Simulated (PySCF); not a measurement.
# Run report: Sc²⁺, atomic calculation

System: Sc²⁺, configuration 1s2 2s2 2p6 3s2 3p6 3d1, multiplicity 2.
Method: unrestricted r2SCAN, aug-cc-pVDZ-DK, spin-free X2C-1e, Gaussian nucleus (PySCF).

**Results in brief**

- outcome: converged
- total energy: −763.430848 hartree
- ⟨S²⟩: 0.751
- ⟨L²⟩: 6.01
- SCF iterations: 5
- hardware: 1 CPU thread, shared host
- CPU time: 3.1 s (integrals apart)

**The input**
```python
from pyscf import gto, scf, dft, mp, cc
import basis_set_exchange as bse
mol = gto.M(atom="Sc 0 0 0", charge=2, spin=1, symmetry="D2h",
            basis=gto.basis.parse(bse.get_basis("aug-cc-pVDZ-DK", elements=["Sc"], fmt="nwchem")),
            nucmod="G")
mf = dft.UKS(mol, xc="R2SCAN").sfx2c1e()
mf.irrep_nelec = {'Ag': (3, 3), 'B1g': (1, 0), 'B1u': (2, 2), 'B2u': (2, 2), 'B3u': (2, 2)}
mf.kernel()
```

The script is an equivalent of what the driver set up; the driver started from orbitals of its own, so the log can be shorter than this script's would be, and it computed the properties (radii, ⟨L²⟩, response) afterwards. It held the occupations shell by shell, which the script's counts by irreducible representation don't always enforce.

**Log (extracts)**
```
damping factor = 0
level_shift factor = 0
DIIS = <class 'pyscf.scf.diis.CDIIS'>
diis_start_cycle = 1
diis_space = 10
diis_damp = 0
SCF conv_tol = 1e-09
SCF conv_tol_grad = None
number electrons alpha = 10  beta = 9
XC functionals = R2SCAN
    J. W. Furness, A. D. Kaplan, J. Ning, J. P. Perdew, and J. Sun.,  J. Phys. Chem. Lett. 11, 8208-8215 (2020)
    J. W. Furness, A. D. Kaplan, J. Ning, J. P. Perdew, and J. Sun.,  J. Phys. Chem. Lett. 11, 9248-9248 (2020)
    J. W. Furness, A. D. Kaplan, J. Ning, J. P. Perdew, and J. Sun.,  J. Phys. Chem. Lett. 11, 8208-8215 (2020)
    J. W. Furness, A. D. Kaplan, J. Ning, J. P. Perdew, and J. Sun.,  J. Phys. Chem. Lett. 11, 9248-9248 (2020)
cycle= 1 E= -763.430839276037  delta_E= -0.00233  |g|= 0.00457  |ddm|= 1.18
cycle= 2 E= -763.430848131022  delta_E= -8.85e-06  |g|= 0.000658  |ddm|= 0.0363
cycle= 3 E= -763.43084829546  delta_E= -1.64e-07  |g|= 0.000134  |ddm|= 0.0173
cycle= 4 E= -763.430848302745  delta_E= -7.29e-09  |g|= 1.38e-05  |ddm|= 0.00313
cycle= 5 E= -763.430848302824  delta_E= -7.92e-11  |g|= 3.92e-07  |ddm|= 0.000301
converged SCF energy = -763.430848302824  <S^2> = 0.7507005  2S+1 = 2.0007004
```

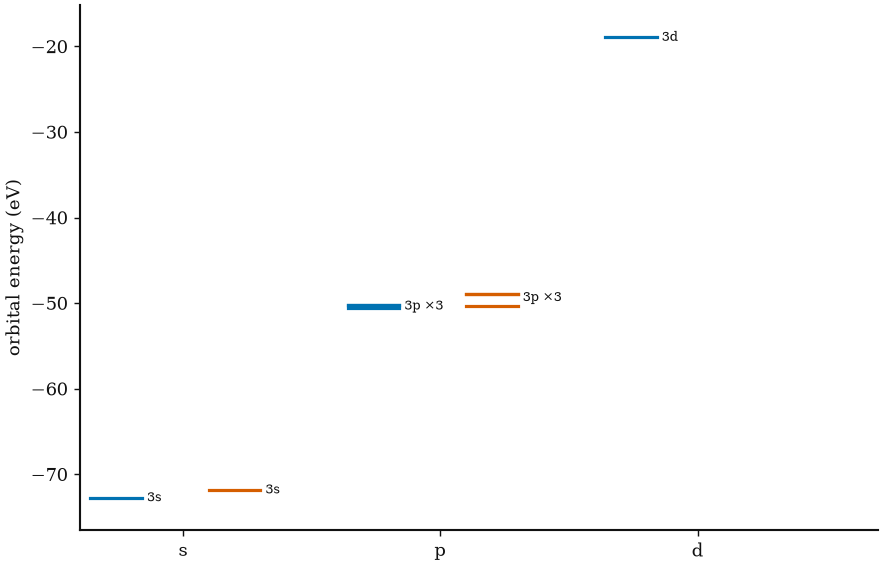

Orbital energies of the mean field, from the top down to −72.8 eV, by angular momentum, α spin at the left of each column and β at the right; ×n counts the orbitals under one label. The highest filled orbital is 3d α at −19.0 eV, the lowest empty one d α at −18.0 eV.
